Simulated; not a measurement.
# States layer by layer in 2H-WSe₂ monolayer

The density of states of 2H-WSe₂ monolayer, projected onto the atoms of each layer (PBE-D3(BJ), 18 × 18 k-points in the plane). Symbols along the top name the layers, the dashed line is the valence edge. The brightest or darkest 1 % of values share one colour.

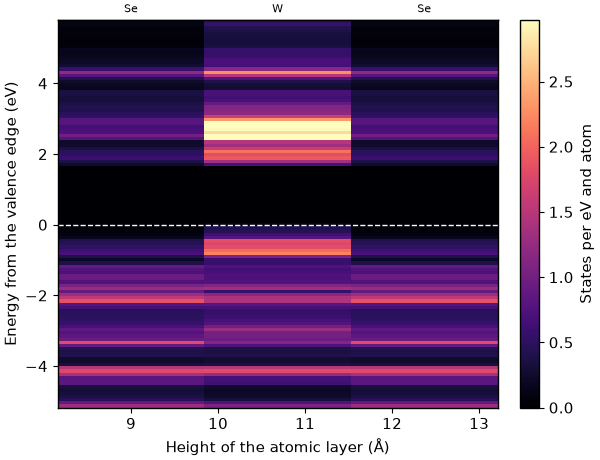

On this mesh of k-points the gap is 1.65 eV, and no layer has states in it. In the top 1 eV of the valence band the W layer at 10.7 Å has the most states per atom (1.15 per eV), in the lowest 1 eV of the conduction band the W layer at 10.7 Å (1.88). Spin–orbit coupling is left out.

Values given without a source come from calculations.

The run (SCF, bands and DOS, PBE-D3(BJ), WSe2, 3 atoms, k-mesh 18×18×1, cutoff 420 eV) took 18 s on 2 threads of Arm Neoverse V1, shared host.
